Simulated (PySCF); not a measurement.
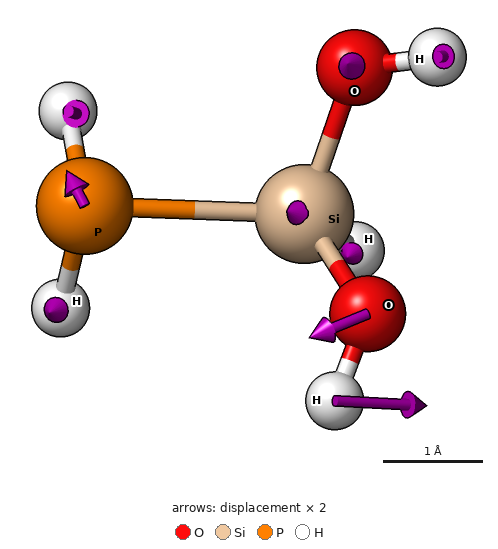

This is a relaxation of SiPH$_{5}$O$_{2}$. The starting structure is drawn; purple arrows show the displacements, magnified 2 times. The two geometries are superimposed by the best rigid fit.

A ball-and-stick model, seen at a tilt.

The start comes from GFN2-xTB.

Level of theory: PySCF, PBE0-D3(BJ)/def2-SVP geometry optimisation, gas phase. 

> Which element moves most?

Hydrogen: up to 0.56 Å, against 0.36 Å for oxygen.

> What did the optimiser do to the structure, and how much energy did it gain?

After 17 geometry steps the energy has fallen by 3.35 kcal/mol. Largest force component: 1 eV/Å at the start, 0.023 eV/Å at the end. An H atom moves most after the best rigid fit: 0.56 Å. Largest moves by element: H 0.56 Å, O 0.36 Å, P 0.21 Å, Si 0.17 Å. Some distances before and after: H–P 1.380 → 1.430 Å, O–Si 1.618 → 1.656 Å, H–Si 1.465 → 1.500 Å, O–Si 1.632 → 1.663 Å. Bond angles that change, for instance: Si–O–H 121.3° → 116.7°, O–Si–O 106.4° → 110.6°, Si–P–H 95.3° → 92.4°. Among other motions, groups turn about O–Si by about 70°, O–Si by about 30°. The run took of the order of 50 core-seconds on a shared host.
